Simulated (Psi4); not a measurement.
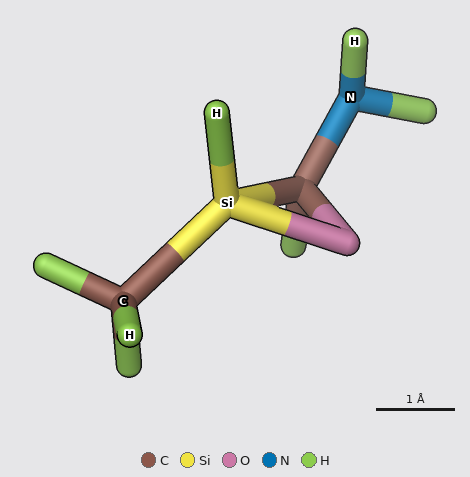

Fig. 1: The structure (stick view, seen at a tilt). Bond lengths as drawn: C–H 1.09 Å, C–N 1.40 Å, C–O 1.52 Å, C–Si 1.81 to 1.85 Å, H–N 1.01 Å, H–Si 1.49 Å and O–Si 1.65 Å.

C2H7NOSi: single-point calculation

- system: C2H7NOSi, SMILES C[SiH]1OC1N
- method: HF/def2-TZVPP, RHF (Psi4 1.11)

The geometry comes from this level: PBE0-D4/def2-TZVP.

### The input (c2h7nosi.inp)
```
memory 1.6 GB

molecule system {
  0 1
  C     -1.366800     0.935600     1.385500
  Si     0.173400     0.417300     0.497600
  O      0.615400    -1.176200     0.503800
  C      0.245200    -0.729600    -0.903600
  N      1.244100    -0.790000    -1.882400
  H     -1.675100     1.935800     1.069900
  H     -1.190000     0.966100     2.464300
  H     -2.181700     0.236900     1.189200
  H      1.276900     1.397500     0.670500
  H     -0.651900    -1.266900    -1.206600
  H      1.525100    -1.739600    -2.094700
  H      2.062600    -0.242100    -1.659600
  symmetry c1
}

set basis def2-TZVPP
set scf_type df
set orbital_optimizer_package ooo

energy('scf')
```

Launched with:
```bash
psi4 c2h7nosi.inp c2h7nosi.out -n 1
```

### Log
```
Psi4 1.11 release

   => Loading Basis Set <=

    Name: DEF2-TZVPP
    Role: ORBITAL
    Keyword: BASIS

         ---------------------------------------------------------
                                   SCF
                              RHF Reference
                        1 Threads,   1525 MiB Core
         ---------------------------------------------------------

  ==> Geometry <==

    Molecular point group: c1
    Full point group: C1

    Geometry (in Angstrom), charge = 0, multiplicity = 1:

       Center              X                  Y                   Z               Mass
    ------------   -----------------  -----------------  -----------------  -----------------
         C           -1.566911524039     1.097693108937     1.364839944303    12.000000000000
         SI          -0.026711524039     0.579393108937     0.476939944303    27.976926534650
         O            0.415288475961    -1.014106891063     0.483139944303    15.994914619570
         C            0.045088475961    -0.567506891063    -0.924260055697    12.000000000000
         N            1.043988475961    -0.627906891063    -1.903060055697    14.003074004430
         H           -1.875211524039     2.097893108937     1.049239944303     1.007825032230
         H           -1.390111524039     1.128193108937     2.443639944303     1.007825032230
         H           -2.381811524039     0.398993108937     1.168539944303     1.007825032230
         H            1.076788475961     1.559593108937     0.649839944303     1.007825032230
         H           -0.852011524039    -1.104806891063    -1.227260055697     1.007825032230
         H            1.324988475961    -1.577506891063    -2.115360055697     1.007825032230
         H            1.862488475961    -0.080006891063    -1.680260055697     1.007825032230

  Running in c1 symmetry.

  Rotational constants: A =      0.35541  B =      0.08039  C =      0.07641 [cm^-1]
  Rotational constants: A =  10655.07205  B =   2409.89150  C =   2290.70497 [MHz]
  Nuclear repulsion =  235.537307420849601

  Charge       = 0
  Multiplicity = 1
  Electrons    = 48
  Nalpha       = 24
  Nbeta        = 24

  ==> Algorithm <==

  SCF Algorithm Type is DF.
  DIIS enabled.
  MOM disabled.
  Fractional occupation disabled.
  Guess Type is SAD.
  Energy threshold   = 1.00e-06
  Density threshold  = 1.00e-06
  Integral threshold = 1.00e-12

  ==> Primary Basis <==

  Basis Set: DEF2-TZVPP
    Blend: DEF2-TZVPP
    Number of shells: 100
    Number of basis functions: 264
    Number of Cartesian functions: 297
    Spherical Harmonics?: true
    Max angular momentum: 3

   => Loading Basis Set <=

    Name: (DEF2-TZVPP AUX)
    Role: JKFIT
    Keyword: DF_BASIS_SCF

  ==> Integral Setup <==

  DFHelper Memory: AOs need 0.285 GiB; user supplied 1.118 GiB.
  SCF_SUBTYPE=INCORE selected. In-core MEM_DF algorithm will be used.
  Using in-core AOs.

  ==> MemDFJK: Density-Fitted J/K Matrices <==

    J tasked:                   Yes
    K tasked:                   Yes
    wK tasked:                   No
    Memory [MiB]:              1144
    Algorithm:                 Core
    Schwarz Cutoff:           1E-12
    Mask sparsity (%):       7.4380
    Fitting Condition:        1E-10

   => Auxiliary Basis Set <=

  Basis Set: (DEF2-TZVPP AUX)
    Blend: DEF2-UNIVERSAL-JKFIT
    Number of shells: 180
    Number of basis functions: 558
    Number of Cartesian functions: 659
    Spherical Harmonics?: true
    Max angular momentum: 4

  Minimum eigenvalue in the overlap matrix is 3.5334225002E-04.
  Reciprocal condition number of the overlap matrix is 4.4354960012E-05.
    Using symmetric orthogonalization.

  ==> Pre-Iterations <==

  SCF Guess: Superposition of Atomic Densities via on-the-fly atomic UHF (no occupation information).

   -------------------------
    Irrep   Nso     Nmo
   -------------------------
     A        264     264
   -------------------------
    Total     264     264
   -------------------------

  ==> Iterations <==

                           Total Energy        Delta E     RMS |[F,P]|

   @DF-RHF iter SAD:  -497.39226468846624   -4.97392e+02   0.00000e+00
   @DF-RHF iter   1:  -497.94060822187885   -4.97941e+02   2.40241e-03 ADIIS+DIIS
   @DF-RHF iter   2:  -498.08945311606692   -1.48845e-01   1.39937e-03 EDIIS+DIIS
   @DF-RHF iter   3:  -498.13980967476368   -5.03566e-02   2.72294e-04 ADIIS+DIIS
   @DF-RHF iter   4:  -498.14267696297554   -2.86729e-03   1.09424e-04 ADIIS+DIIS
   @DF-RHF iter   5:  -498.14319698177417   -5.20019e-04   2.35992e-05 DIIS
   @DF-RHF iter   6:  -498.14322856125943   -3.15795e-05   7.24499e-06 DIIS
   @DF-RHF iter   7:  -498.14323161733034   -3.05607e-06   2.65403e-06 DIIS
   @DF-RHF iter   8:  -498.14323219189180   -5.74561e-07   9.67166e-07 Converged
  Energy and wave function converged.

  ==> Post-Iterations <==

    Orbital Energies [Eh]
    ---------------------

    Doubly Occupied:

       1A    -68.784064     2A    -20.527950     3A    -15.546300
       4A    -11.285622     5A    -11.222374     6A     -6.132316
       7A     -4.239577     8A     -4.239139     9A     -4.238341
      10A     -1.324437    11A     -1.175451    12A     -0.963655
      13A     -0.844158    14A     -0.712033    15A     -0.653815
      16A     -0.624223    17A     -0.590239    18A     -0.577176
      19A     -0.571736    20A     -0.529808    21A     -0.489133
      22A     -0.439306    23A     -0.419952    24A     -0.365520

    Virtual:

      25A      0.117574    26A      0.127761    27A      0.148569
      28A      0.168476    29A      0.190734    30A      0.196430
      31A      0.204737    32A      0.221638    33A      0.251838
      34A      0.265605    35A      0.288400    36A      0.294600
      37A      0.305763    38A      0.321427    39A      0.349933
      40A      0.354117    41A      0.382523    42A      0.398514
      43A      0.419386    44A      0.432343    45A      0.452779
      46A      0.464486    47A      0.487192    48A      0.509078
      49A      0.524038    50A      0.552526    51A      0.558618
      52A      0.574437    53A      0.605424    54A      0.613279
      55A      0.623396    56A      0.636276    57A      0.652025
      58A      0.679764    59A      0.696079    60A      0.700480
      61A      0.722633    62A      0.738532    63A      0.762607
      64A      0.806508    65A      0.830212    66A      0.839040
      67A      0.886188    68A      0.912275    69A      0.923749
      70A      0.984292    71A      0.989532    72A      1.017642
      73A      1.025460    74A      1.054343    75A      1.061484
      76A      1.077288    77A      1.108379    78A      1.119996
      79A      1.138951    80A      1.148005    81A      1.159321
      82A      1.190852    83A      1.220223    84A      1.242965
      85A      1.260737    86A      1.273800    87A      1.293396
      88A      1.314599    89A      1.320447    90A      1.336461
      91A      1.356287    92A      1.388586    93A      1.404641
      94A      1.427986    95A      1.437237    96A      1.477890
      97A      1.492383    98A      1.504886    99A      1.528362
     100A      1.564287   101A      1.570251   102A      1.612782
     103A      1.631312   104A      1.638301   105A      1.695339
     106A      1.705969   107A      1.712428   108A      1.719139
     109A      1.732169   110A      1.760776   111A      1.771507
     112A      1.804400   113A      1.814733   114A      1.852455
     115A      1.870770   116A      1.881720   117A      1.921395
     118A      1.961996   119A      2.014926   120A      2.044039
     121A      2.105644   122A      2.134144   123A      2.219775
     124A      2.226566   125A      2.295890   126A      2.350638
     127A      2.405505   128A      2.441921   129A      2.500201
     130A      2.554046   131A      2.592888   132A      2.631910
     133A      2.663041   134A      2.790433   135A      2.835191
     136A      2.846472   137A      2.910948   138A      2.965801
     139A      3.024232   140A      3.075354   141A      3.111006
     142A      3.137583   143A      3.166691   144A      3.184776
     145A      3.202448   146A      3.230628   147A      3.267430
     148A      3.279686   149A      3.288676   150A      3.302002
     151A      3.322602   152A      3.345334   153A      3.381779
     154A      3.416972   155A      3.431429   156A      3.444928
     157A      3.460843   158A      3.475864   159A      3.502556
     160A      3.532000   161A      3.575060   162A      3.596126
     163A      3.607504   164A      3.638718   165A      3.679909
     166A      3.706188   167A      3.720756   168A      3.741575
     169A      3.745232   170A      3.771305   171A      3.797347
     172A      3.812021   173A      3.841301   174A      3.846760
     175A      3.869001   176A      3.891874   177A      3.913445
     178A      3.965245   179A      3.971752   180A      3.974278
     181A      4.001669   182A      4.058688   183A      4.099100
     184A      4.126076   185A      4.139324   186A      4.166865
     187A      4.173476   188A      4.209545   189A      4.218812
     190A      4.237745   191A      4.263718   192A      4.319027
     193A      4.322419   194A      4.359210   195A      4.370145
     196A      4.389892   197A      4.408687   198A      4.415693
     199A      4.437873   200A      4.459746   201A      4.496790
     202A      4.559242   203A      4.576954   204A      4.610989
     205A      4.647720   206A      4.745171   207A      4.830584
     208A      4.847336   209A      4.854229   210A      4.885156
     211A      4.920864   212A      4.967229   213A      4.994278
     214A      5.014084   215A      5.055434   216A      5.071715
     217A      5.142172   218A      5.209038   219A      5.252185
     220A      5.319965   221A      5.397371   222A      5.407901
     223A      5.430655   224A      5.437037   225A      5.465078
     226A      5.497453   227A      5.510606   228A      5.563940
     229A      5.621042   230A      5.635383   231A      5.662951
     232A      5.668506   233A      5.721077   234A      5.747780
     235A      5.826012   236A      5.847556   237A      5.905421
     238A      5.958071   239A      5.990356   240A      5.995062
     241A      6.024941   242A      6.073962   243A      6.112649
     244A      6.161952   245A      6.288857   246A      6.322080
     247A      6.435899   248A      6.489956   249A      6.580179
     250A      6.858599   251A      6.961138   252A      7.035403
     253A      7.194666   254A      7.253663   255A      7.287288
     256A      7.333728   257A      7.380287   258A      7.618947
     259A      8.024172   260A     13.233626   261A     24.085469
     262A     24.527213   263A     34.000068   264A     45.454991

    Final Occupation by Irrep:
              A
    DOCC [    24 ]
    NA   [    24 ]
    NB   [    24 ]

  @DF-RHF Final Energy:  -498.14323219188526

   => Energetics <=

    Nuclear Repulsion Energy =            235.5373074208496007
    One-Electron Energy =               -1154.3684282992680892
    Two-Electron Energy =                 420.6878886865331992
    Total Energy =                       -498.1432321918852608

Computation Completed

Properties will be evaluated at   0.000000,   0.000000,   0.000000 [a0]

Properties computed using the SCF density matrix

 Multipole Moments:

 ------------------------------------------------------------------------------------
     Multipole            Electronic (a.u.)      Nuclear  (a.u.)        Total (a.u.)
 ------------------------------------------------------------------------------------

 L = 1.  Multiply by 2.5417464519 to convert [e a0] to [Debye]
 Dipole X            :          1.8308098           -2.0967516           -0.2659418
 Dipole Y            :         -1.6272390            2.2804633            0.6532244
 Dipole Z            :         -0.1596248            0.2885939            0.1289691
 Magnitude           :                                                    0.7169799

 ------------------------------------------------------------------------------------

	total time  =          3 seconds =       0.05 minutes

    Psi4 run time: 0:00:03.25
```

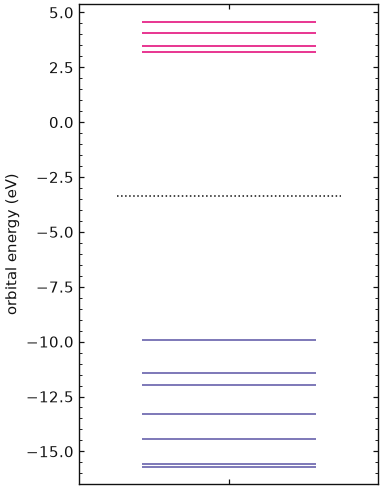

Fig. 2: Orbital energies near the frontier; the dotted line parts filled from empty levels, and levels within 0.02 eV of each other stand side by side. Highest filled −9.95 eV, lowest empty 3.20 eV, 13.15 eV apart.

### Key numbers

| quantity | value |
| --- | --- |
| outcome | converged |
| total energy | −498.143232 hartree |
| basis functions | 264 |
| HOMO | −9.95 eV |
| LUMO | 3.20 eV |
| dipole moment | 1.82 D |
| hardware | 1 thread of INTEL XEON PLATINUM @ 2.30GHz (Emerald Rapids), 24 GiB of memory available, shared host |
| wall time | 3.9 s |
| peak memory | 0.57 GiB |
